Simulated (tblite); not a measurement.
```xyz
11
charge 0, multiplicity 1
C     1.9556   -0.1723   -0.5852
C     0.9490   -0.3394    0.2567
P    -0.2876    0.9240    0.6772
C    -1.7952   -0.0153    0.1355
H     2.0918    0.7483   -1.1301
H     2.6875   -0.9444   -0.7619
H     0.8450   -1.2635    0.8149
H    -0.1411    1.6585   -0.5065
H    -1.6531   -0.4638   -0.8459
H    -2.6413    0.6683    0.1088
H    -2.0052   -0.7976    0.8639
```

What structure does this define?

It has 11 atoms: 3 carbon, 7 hydrogen and 1 phosphorus (C₃H₇P). Its SMILES string is `C=CPC`. It has no ring. Among its groups: alkene. This geometry has C1 symmetry. Coordination: 2 C trigonal planar; 1 P trigonal pyramidal; 1 C tetrahedral.

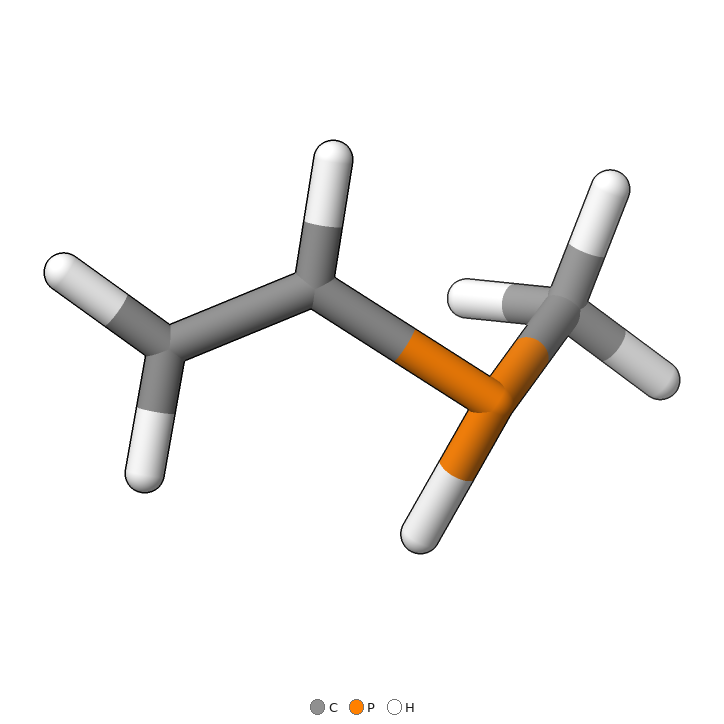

Source: calculation with tblite.

The GFN2-xTB harmonic vibrations run behind this (11 atoms in its input) needed 0.13 s (wall time) on one thread of Arm Neoverse V2, with a peak memory of 0.18 GiB. The host was shared with other jobs.
